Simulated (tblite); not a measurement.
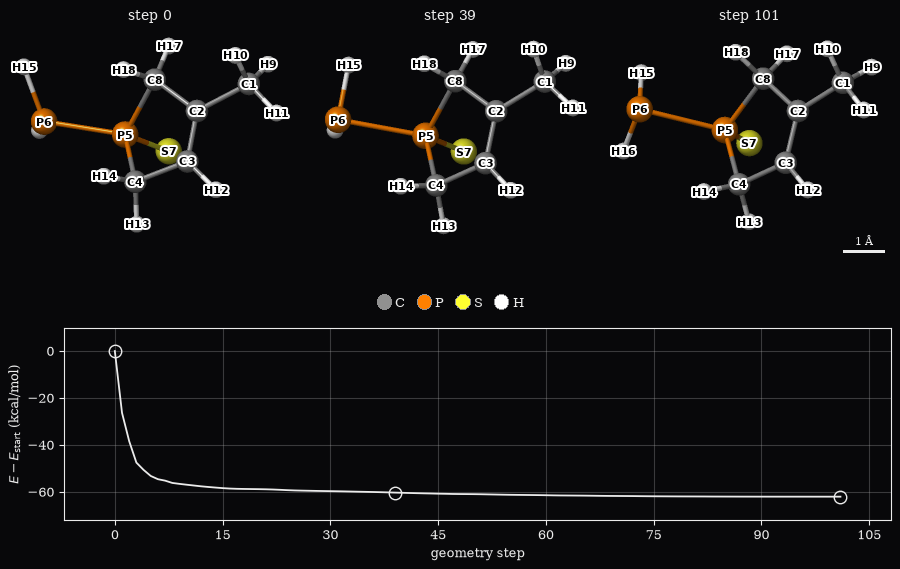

Frames of a relaxation of C$_{5}$H$_{10}$P$_{2}$S, marked on the history of the run. Style: ball-and-stick. Shown at a tilt.

Level of theory: tblite, GFN2-xTB geometry optimisation, gas phase. 

Q: Describe the path.

A: The largest move after the best rigid fit is that of H16, 1.48 Å. By element the largest moves are H 1.48 Å, S 0.88 Å, P 0.81 Å, C 0.30 Å. Near-neighbour distances that change, for instance: P5–S7 1.716 → 1.946 Å, P5–P6 2.118 → 2.201 Å, P6–H15 1.473 → 1.392 Å, C4–P5 1.796 → 1.857 Å. Among the angles between lasting bonds that change: P5–P6–H15 114.6° → 90.9°, P5–P6–H16 108.7° → 91.0°, H15–P6–H16 107.1° → 92.4°. Among other motions, torsion angles change about P5–C8 by about 30°, C4–P5 by about 30°. The energy falls by 62.0 kcal/mol in 101 geometry steps. From step 0 to 39: H15 moves most (0.62 Å), energy −60.3 kcal/mol. From step 39 to 101: H16 moves most (1.04 Å), energy −1.74 kcal/mol.
